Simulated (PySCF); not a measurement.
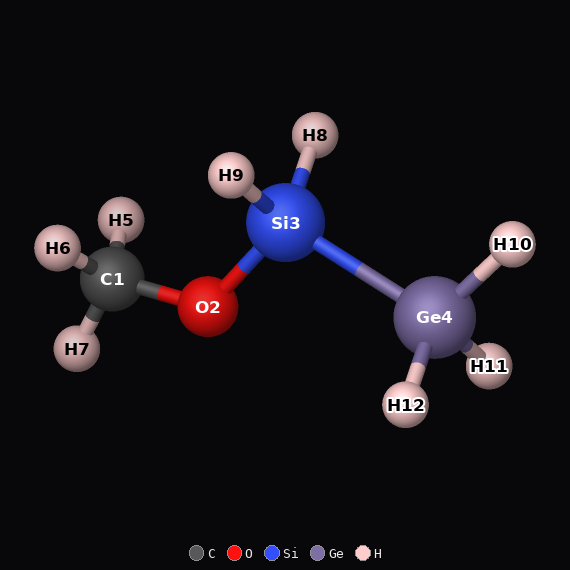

The atoms are numbered. The geometry was computed by an optimisation with PBE0-D3(BJ)/def2-SVP. No frequency run is at hand to confirm it as a minimum.

Give the bond lengths.

```tsv
bond	length (Å)
C1–O2	1.401
C1–H5	1.106
C1–H6	1.106
C1–H7	1.101
O2–Si3	1.668
Si3–Ge4	2.373
Si3–H8	1.501
Si3–H9	1.500
Ge4–H10	1.542
Ge4–H11	1.539
Ge4–H12	1.539
```

The PBE0-D3(BJ)/def2-SVP geometry optimisation behind this (12 atoms in its input) took 2 min of wall time on one thread of Arm Neoverse V1, with a peak memory of 0.49 GiB. The host was shared with other jobs.
